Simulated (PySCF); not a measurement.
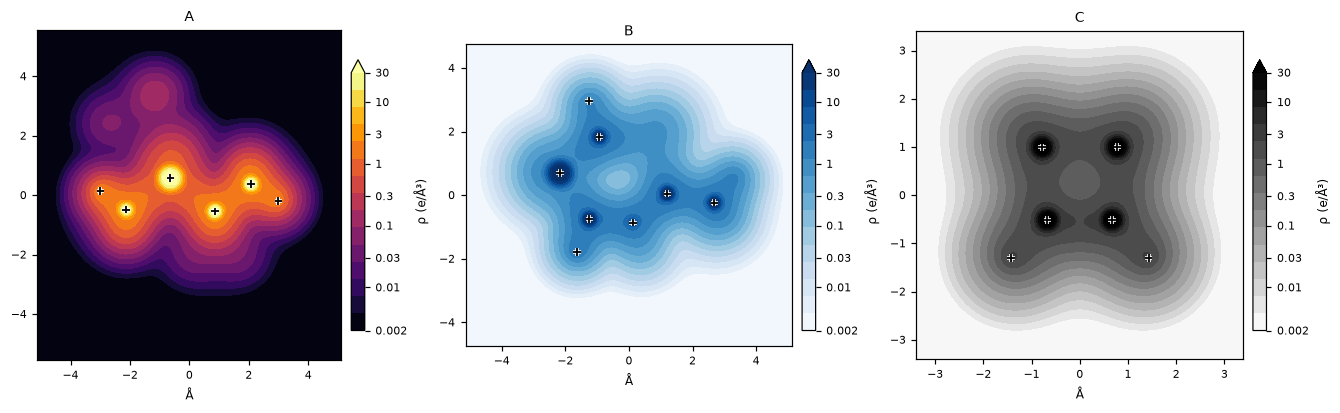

The total electron density of 3 systems, each on a plane through atoms (crosses mark nuclei in the plane).

All numbers below come from PBE0/pcSseg-1, SCF density, gas phase, non-relativistic in PySCF.

System 1: C₅H₆P₂ (SMILES Cc1ccpcp1), the plane of atoms P5, C4 and H12. Geometry: GFN2-xTB, normal-mode sample at 1000 K.

```xyz
13

C    -2.1133   -0.6253   -0.1944
C    -0.6439   -0.2914   -0.0129
C    -0.0579    1.0191   -0.0047
C     1.2349    1.4483    0.2624
P     2.6836    0.5694   -0.0089
C     2.0466   -0.9747   -0.2469
P     0.5766   -1.7186    0.1101
H    -2.6256   -0.5186    0.7832
H    -2.3009    0.3410   -0.9011
H    -2.3638   -1.6177   -0.5833
H    -0.7415    1.8420   -0.3441
H     1.1612    2.5202    0.5237
H     2.7962   -1.7534   -0.8175
```

System 2: C₆H₁₆OP₂, the plane of atoms C1, C2 and P5. Geometry: GFN2-xTB.

```xyz
25

C    -1.3452    1.3177    1.1799
C    -1.0544    0.0018    0.4659
C    -1.7406   -0.0446   -0.8923
C    -1.4931   -1.1693    1.3400
P     0.8065   -0.1210    0.3531
C     1.2158   -1.7487   -0.3874
O     1.4625    0.0803    1.6499
C     1.3308    1.0999   -0.9380
P     3.1138    1.5996   -0.7698
H    -2.4043    1.3982    1.4203
H    -0.7721    1.3674    2.1043
H    -1.0713    2.1699    0.5596
H    -1.5047   -0.9646   -1.4233
H    -2.8208   -0.0019   -0.7562
H    -1.4449    0.7993   -1.5121
H    -2.5340   -1.0547    1.6397
H    -0.8776   -1.2064    2.2381
H    -1.3935   -2.1138    0.8077
H     2.2810   -1.7436   -0.6160
H     1.0326   -2.5118    0.3661
H     0.6517   -1.9633   -1.2891
H     1.1619    0.6944   -1.9380
H     0.7352    2.0121   -0.8402
H     3.6094    0.3085   -0.5755
H     3.0442    1.8188    0.6013
```

System 3: C₄H₆ (SMILES C1=CCC1), the plane of atoms C1, C2 and C3. Geometry: PBE0-D3(BJ)/def2-SVP.

```yaml
atoms:
  - { symbol: C, position_ang: [1.0618, 0.3729, -0.2427] }
  - { symbol: C, position_ang: [-0.0217, 1.1337, -0.0242] }
  - { symbol: C, position_ang: [-0.9355, -0.0441, 0.2118] }
  - { symbol: C, position_ang: [0.3225, -0.9280, -0.0421] }
  - { symbol: H, position_ang: [2.1053, 0.5979, -0.4810] }
  - { symbol: H, position_ang: [-0.1950, 2.2136, -0.0165] }
  - { symbol: H, position_ang: [-1.3641, -0.1254, 1.2248] }
  - { symbol: H, position_ang: [-1.7510, -0.1747, -0.5192] }
  - { symbol: H, position_ang: [0.2579, -1.5853, -0.9255] }
  - { symbol: H, position_ang: [0.6445, -1.5372, 0.8191] }
```

Which map belongs to which system?

Panel A is system 2, C₆H₁₆OP₂: the plane holds C, P and H. C–C (1.53 Å): ρ at the midpoint is about 1.6 e/Å³. Panel B is system 1, C₅H₆P₂: the plane holds C, P and H. C–C (1.39 Å): ρ at the midpoint is about 2.1 e/Å³. Panel C is system 3, C₄H₆: the plane holds C and H. C–C (1.34 Å): ρ at the midpoint is about 2.3 e/Å³.

Timing: 3 timed runs behind this (PBE0/pcSseg-1 NMR shielding; inputs of 10 to 25 atoms) needed 6.9 to 79 s of wall time each, on one thread of Arm Neoverse V1. The hosts were shared with other jobs, which can slow a run.
